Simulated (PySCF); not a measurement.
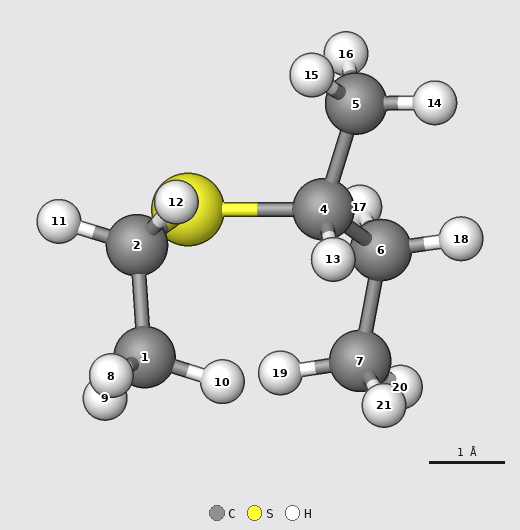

*The structure as given in the input (ball-and-stick view, seen at an oblique angle; atoms are numbered from 1 in the order of the input).*

Bond lengths as drawn: C–C 1.52 to 1.53 Å, C–H 1.09 Å and C–S 1.83 to 1.85 Å.

Run report: C6H14S, NMR shielding calculation

- system: C6H14S (2-(ethylthio)butane)
- method: GIAO BLYP/6-31G NMR shielding, non-relativistic, gas phase (PySCF 2.14.0)

The run did not end well. The geometry comes from this level: GFN2-xTB.

## Input file
```
{"job": {"kind": "nmr", "xc": "BLYP", "basis": "6-31G", "pop": false, "scf": {"max_cycle": 5}}, "charge": 0, "multiplicity": 1}
C     -2.206151    -1.367508    -0.416513
C     -2.093458     0.113196    -0.727233
S     -0.420090     0.582908    -1.284875
C      0.466649     0.671155     0.330860
C      0.452860     2.105776     0.834214
C      1.884058     0.134300     0.159734
C      1.904674    -1.359323    -0.137448
H     -3.224270    -1.611388    -0.118354
H     -1.948966    -1.954593    -1.294703
H     -1.535022    -1.649475     0.392501
H     -2.749207     0.386528    -1.552934
H     -2.340027     0.728622     0.138121
H     -0.092042     0.027108     1.014321
H      0.912197     2.166663     1.819532
H     -0.567003     2.478782     0.905469
H      1.004811     2.746968     0.150669
H      2.369600     0.676797    -0.654006
H      2.444025     0.333870     1.077509
H      1.337693    -1.568247    -1.041280
H      2.924892    -1.705316    -0.282254
H      1.465857    -1.919880     0.686196
```

The first line tells a small driver script what to run in PySCF; the rest is the geometry in Å.

Machine: 1 CPU thread, shared host.

Command:
```bash
OMP_NUM_THREADS=1 python <driver script> task.json out
```

## Output
```
final grid: 154208 points
cycle   1  E = -634.8634249725  dE =  3.374e-01  |g| = 6.617e-01  |ddm| = 4.030e+00
cycle   2  E = -634.7302324467  dE =  1.332e-01  |g| = 9.527e-01  |ddm| = 1.866e+00
cycle   3  E = -634.9889339961  dE = -2.587e-01  |g| = 6.469e-02  |ddm| = 1.140e+00
cycle   4  E = -634.9899321941  dE = -9.982e-04  |g| = 3.736e-02  |ddm| = 1.886e-01
cycle   5  E = -634.9903418183  dE = -4.096e-04  |g| = 5.636e-03  |ddm| = 5.059e-02
SCF not converged, last energy = -634.9903418183
```

## What the run reported

- outcome: not converged
- total energy: −634.990342 hartree
- HOMO: −4.60 eV
- LUMO: 0.86 eV
- dipole moment: 1.79 D
- wall time: 22 s
- peak memory: 1.1 GiB

## Diagnosis

Some settings of this run were drawn to be unusual or wrong. The run did not converge. At least one of its steps failed, so the values that rest on that step are not results.
